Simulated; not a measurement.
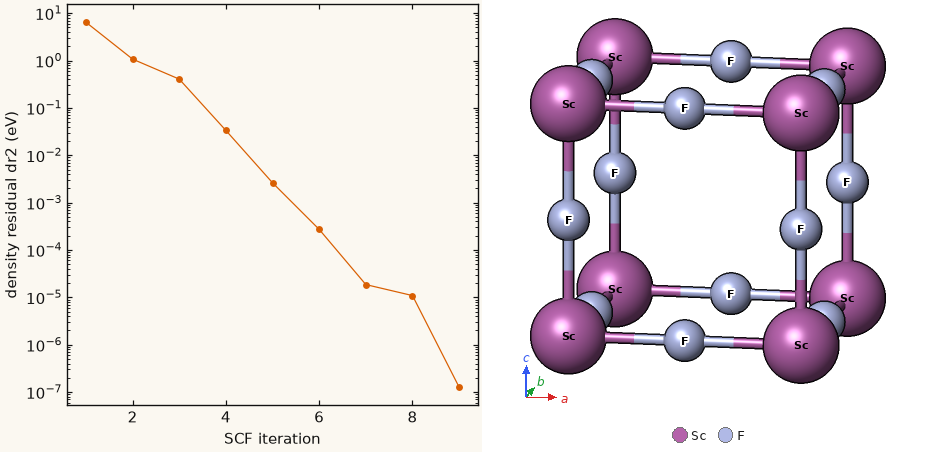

Beside the plot: the structure in its conventional cell.

The plot shows the SCF iterations of a calculation: density residual dr2.

ScF3 (4 atoms in the cell), run with an electronic-structure code.

```
crystal:
  lattice:
    - [4.0630531856, 0.0, 0.0]
    - [0.0, 4.0630531856, 0.0]
    - [0.0, 0.0, 4.0630531856]
  atoms:
    - { symbol: Sc, position: [0.0, 0.0, 0.0] }
    - { symbol: F, position: [0.5, 0.0, 0.0] }
    - { symbol: F, position: [0.0, 0.0, 0.5] }
    - { symbol: F, position: [0.0, 0.5, 0.0] }
  symmetry: { detect: false }
basis:
  ecutwfc: 420
  ecutrho_ratio: 4
kpoints:
  mp_grid: { grid: [6, 6, 6] }
hamiltonian:
  xc: pbe
scf:
  occupations: { method: gaussian, width: 0.05 }
output:
  forces: true
  stress: true
  write_density: true
  write_potential: true
  elf: true
  volumetric_format: npy
magnetization:
  noncollinear: true
  spin_orbit: true
accuracy: high
```

Run as:
```bash
dft run input.yaml --threads 4 --pin off --max-ram 7168MiB --backend cpu --events-out ev --progress --plain --runs-dir out
```

> Did the calculation converge?

It was still iterating, at step 9, when the time limit ended it. The residual is still falling at the last step (down to 1.3 × 10⁻⁷). From the first spectrum the program read the system as an insulator and chose the Resta preconditioner.

Cost: the run behind this (4 atoms in its input) was stopped at its time limit after 70 s of wall time on 4 threads of Arm Neoverse N1, with a peak memory of 1.2 GiB. The host was shared with other jobs. The program was a development build.
